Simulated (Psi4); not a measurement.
**One shape, several levels: HfH4 (SMILES [H][Hf]([H])([H])[H])**

Wanted: a comparison of 3 runs (HF/def2-SVPD, PBE0/def2-SVP, MP2/def2-SVP) of HfH4. 

The results are computed with Psi4 1.11.

4 further runs of the same task are left out: 1 that didn't finish, 3 set aside as unsound or not needed.

## 1. Starting point

HfH4 has 5 atoms, charge 0, and is taken as a singlet. SMILES: `[H][Hf]([H])([H])[H]`. Geometry: a GFN2-xTB relaxation, a rough one for these elements and not checked as a minimum.

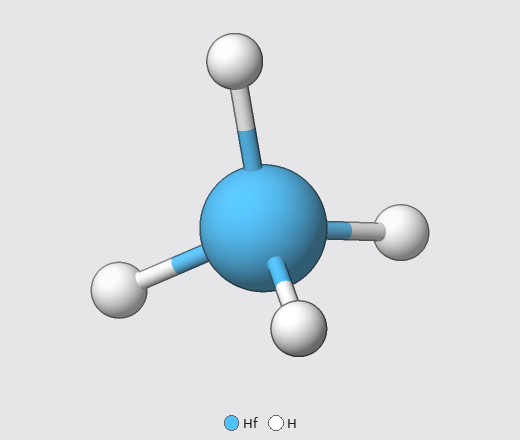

Viewed from a chosen angle; hafnium blue, hydrogen white.

## 2. The energy at HF/def2-SVPD (core potential) (run 1)

input.inp

```
memory 1600 MB

molecule {
  0 1
  Hf     0.000070     0.000180    -0.000140
  H      0.010430    -0.017760     1.863600
  H      1.753220     0.010280    -0.631130
  H     -0.886000     1.525370    -0.601880
  H     -0.877720    -1.518080    -0.630450
  units angstrom
  symmetry c1
  no_reorient
  no_com
}

set basis def2-SVPD
set reference rhf
set puream true
set e_convergence 1e-09
set d_convergence 1e-08
set scf_type pk

result = energy("scf")
print_variables()
```

Launch:

```console
$ psi4 input.inp input.out -n 1
```

input.out:

```text
[...]
    !!!  WARNING: ECP capability is in beta. Please check occupations closely.  !!!
[...]
  Running in c1 symmetry.
[...]
  Nuclear repulsion =   14.673090977386636
[...]
  Multiplicity = 1
[...]
  Nalpha       = 8
  Nbeta        = 8
[...]
    Number of basis functions: 67
[...]
   @RHF iter   1:   -49.67140969924227   -6.40790e-01   2.66819e-03 DIIS/ADIIS
[...]
   @RHF iter  11:   -49.71557492401842   -1.21432e-11   6.46488e-09 DIIS
[...]
    Orbital Energies [Eh]
    ---------------------
    Doubly Occupied:
       1A     -2.953046     2A     -1.622080     3A     -1.622072
       4A     -1.622069     5A     -0.484288     6A     -0.428488
       7A     -0.428433     8A     -0.428410
[...]
  @RHF Final Energy:   -49.71557492401842
   => Energetics <=
    Nuclear Repulsion Energy =             14.6730909773866358
    One-Electron Energy =                -109.5995599681322119
    Two-Electron Energy =                  45.2108940667271568
    Total Energy =                        -49.7155749240184193
[...]
 Multipole Moments:
 ------------------------------------------------------------------------------------
     Multipole            Electronic (a.u.)      Nuclear  (a.u.)        Total (a.u.)
 ------------------------------------------------------------------------------------
 L = 1.  Multiply by 2.5417464519 to convert [e a0] to [Debye]
 Dipole X            :         -0.0009965            0.0014551            0.0004586
 Dipole Y            :         -0.0031919            0.0037228            0.0005309
 Dipole Z            :          0.0022275           -0.0029102           -0.0006827
 Magnitude           :                                                    0.0009789
[...]
```

Wall time 1.3 s (1 thread of Intel Xeon 6975P-C (Granite Rapids), shared host); peak memory 0.23 GiB.

## 3. Energy and gradient at PBE0/def2-SVP (core potential) (run 2)

run.py

```python
import psi4

psi4.set_memory('1600 MB')
psi4.set_num_threads(1)
psi4.set_output_file('h4hf.out', False)

m = psi4.geometry("""
0 1
Hf     0.00013228     0.00034015    -0.00026456
H      0.01970984    -0.03356154     3.52169361
H      3.31310564     0.01942638    -1.19266285
H     -1.67429735     2.88253154    -1.13738836
H     -1.65865041    -2.86875544    -1.19137784
units bohr
symmetry c1
""")

psi4.set_options({
    'basis': 'def2-SVP',
    'puream': True,
    'e_convergence': 1e-09,
    'd_convergence': 1e-08,
    'scf_type': 'pk',
    'dft_radial_points': 99,
    'dft_spherical_points': 590,
})

e, wfn = psi4.gradient('pbe0', molecule=m, return_wfn=True)
print('gradient / Eh bohr^-1')
print(e.np.round(6))
print(f'energy = {wfn.energy():.10f} Eh')
```

Launch:

```console
$ python run.py
```

h4hf.out:

```text
[...]
    !!!  WARNING: ECP capability is in beta. Please check occupations closely.  !!!
[...]
  Running in c1 symmetry.
[...]
  Nuclear repulsion =   14.673090968919292
[...]
  Multiplicity = 1
[...]
  Nalpha       = 8
  Nbeta        = 8
[...]
    Number of basis functions: 52
[...]
   @RKS iter   1:   -50.25939982546409   -5.42324e-01   2.91529e-03 DIIS/ADIIS
[...]
   @RKS iter  10:   -50.28253853056170   -9.52127e-13   2.22948e-09 DIIS
[...]
    Orbital Energies [Eh]
    ---------------------
    Doubly Occupied:
       1A     -2.531599     2A     -1.361520     3A     -1.361512
       4A     -1.361507     5A     -0.360254     6A     -0.308238
       7A     -0.308198     8A     -0.308181
[...]
  @RKS Final Energy:   -50.28253853056170
   => Energetics <=
    Nuclear Repulsion Energy =             14.6730909689192917
    One-Electron Energy =                -110.1568140476384485
    Two-Electron Energy =                  50.8035058811086913
    DFT Exchange-Correlation Energy =      -5.6023213329512416
    Empirical Dispersion Energy =           0.0000000000000000
    VV10 Nonlocal Energy =                  0.0000000000000000
    Total Energy =                        -50.2825385305617019
[...]
 Multipole Moments:
 ------------------------------------------------------------------------------------
     Multipole            Electronic (a.u.)      Nuclear  (a.u.)        Total (a.u.)
 ------------------------------------------------------------------------------------
 L = 1.  Multiply by 2.5417464519 to convert [e a0] to [Debye]
 Dipole X            :          0.0010385           -0.0006034            0.0004351
 Dipole Y            :          0.0020140           -0.0015689            0.0004450
 Dipole Z            :         -0.0018274            0.0012069           -0.0006206
 Magnitude           :                                                    0.0008789
[...]
  -Total Gradient:
     Atom            X                  Y                   Z
    ------   -----------------  -----------------  -----------------
       1        0.000073824575     0.000008972386    -0.000082054672
       2        0.000017760453    -0.000049184913     0.004445978224
       3        0.004070764612     0.000014507666    -0.001467261049
       4       -0.002098816708     0.003611605875    -0.001418853944
       5       -0.002062949432    -0.003584763441    -0.001476053817
[...]
```

The script printed:

```text
gradient / Eh bohr^-1
[[ 7.400e-05  9.000e-06 -8.200e-05]
 [ 1.800e-05 -4.900e-05  4.446e-03]
 [ 4.071e-03  1.500e-05 -1.467e-03]
 [-2.099e-03  3.612e-03 -1.419e-03]
 [-2.063e-03 -3.585e-03 -1.476e-03]]
energy = -50.2825385306 Eh
```

Wall time 6 s (1 thread of Intel Xeon 6975P-C (Granite Rapids), shared host); peak memory 0.65 GiB.

## 4. The energy at MP2/def2-SVP (core potential) (run 3)

run_ase.py

```python
import numpy as np
from ase.calculators.psi4 import Psi4
from ase import Atoms

atoms = Atoms(['Hf', 'H', 'H', 'H', 'H'], positions=[
    [0.000070, 0.000180, -0.000140],
    [0.010430, -0.017760, 1.863600],
    [1.753220, 0.010280, -0.631130],
    [-0.886000, 1.525370, -0.601880],
    [-0.877720, -1.518080, -0.630450],
])
calc = Psi4(atoms=atoms, method='mp2', basis='def2-SVP', memory='1600MB', num_threads=1, charge=0, multiplicity=1, label='calc', reference='rhf')
calc.psi4.set_options({'puream': True, 'e_convergence': 1e-09, 'd_convergence': 1e-08, 'scf_type': 'pk', 'num_frozen_docc': 0, 'mp2_type': 'conv'})
atoms.calc = calc

print(f'energy: {atoms.get_potential_energy():.6f} eV')
```

Launch:

```console
$ python run_ase.py
```

calc.dat:

```text
[...]
    !!!  WARNING: ECP capability is in beta. Please check occupations closely.  !!!
[...]
  Running in c1 symmetry.
[...]
  Nuclear repulsion =   14.673090977386636
[...]
  Multiplicity = 1
[...]
  Nalpha       = 8
  Nbeta        = 8
[...]
    Number of basis functions: 52
[...]
   @RHF iter   1:   -49.66494493384527   -6.49849e-01   3.50517e-03 DIIS/ADIIS
[...]
   @RHF iter  11:   -49.70935481030281   -5.77671e-12   7.64621e-09 DIIS
[...]
    Orbital Energies [Eh]
    ---------------------
    Doubly Occupied:
       1A     -2.954466     2A     -1.624111     3A     -1.624104
       4A     -1.624100     5A     -0.485232     6A     -0.429284
       7A     -0.429227     8A     -0.429203
[...]
  @RHF Final Energy:   -49.70935481030281
   => Energetics <=
    Nuclear Repulsion Energy =             14.6730909773866358
    One-Electron Energy =                -109.5654403205430043
    Two-Electron Energy =                  45.1829945328535558
    Total Energy =                        -49.7093548103028127
[...]
 Multipole Moments:
 ------------------------------------------------------------------------------------
     Multipole            Electronic (a.u.)      Nuclear  (a.u.)        Total (a.u.)
 ------------------------------------------------------------------------------------
 L = 1.  Multiply by 2.5417464519 to convert [e a0] to [Debye]
 Dipole X            :          0.0011290           -0.0006034            0.0005256
 Dipole Y            :          0.0021463           -0.0015689            0.0005774
 Dipole Z            :         -0.0019783            0.0012069           -0.0007714
 Magnitude           :                                                    0.0010976
[...]
	SCS-MP2 Total Energy (a.u.)        :   -49.93398135809199
	SOS-MP2 Total Energy (a.u.)        :   -49.91856260737820
	SCSN-MP2 Total Energy (a.u.)       :   -49.79076581407162
[...]
	SOS-PI-MP2 Total Energy (a.u.)     :   -49.95343057355743
[...]
	MP2 Total Energy (a.u.)            :   -49.92995089334033
[...]
```

Standard output:

```text
energy: -1358.663168 eV
```

Wall time 1.4 s (1 thread of Intel Xeon 6975P-C (Granite Rapids), shared host); peak memory 0.23 GiB.

## 5. Overview of the runs

```
run                           level      task         integration grid  energy (Eh)  dipole moment (D)  HOMO energy (eV)  LUMO energy (eV)  wall time
  1   HF/def2-SVPD (core potential)    energy                        –   -49.715575               0.00            -11.66              1.05      1.3 s
  2  PBE0/def2-SVP (core potential)  gradient  99 radial × 590 angular   -50.282539               0.00             -8.39             -2.11        6 s
  3   MP2/def2-SVP (core potential)    energy                        –   -49.929951                  –            -11.68              1.00      1.4 s
```

## 6. Outcome

| quantity | value |
| --- | --- |
| run 3: total energy | -49.92995 Eh |
| run 3: HOMO energy (Hartree–Fock orbitals) | -11.68 eV |
| run 3: LUMO energy (Hartree–Fock orbitals) | 1.00 eV |
| run 3: HOMO–LUMO gap (Hartree–Fock orbitals) | 12.68 eV |
| run 3: correlation energy | -220.6 mEh |

All runs together took 8.8 s, the longest 6 s.
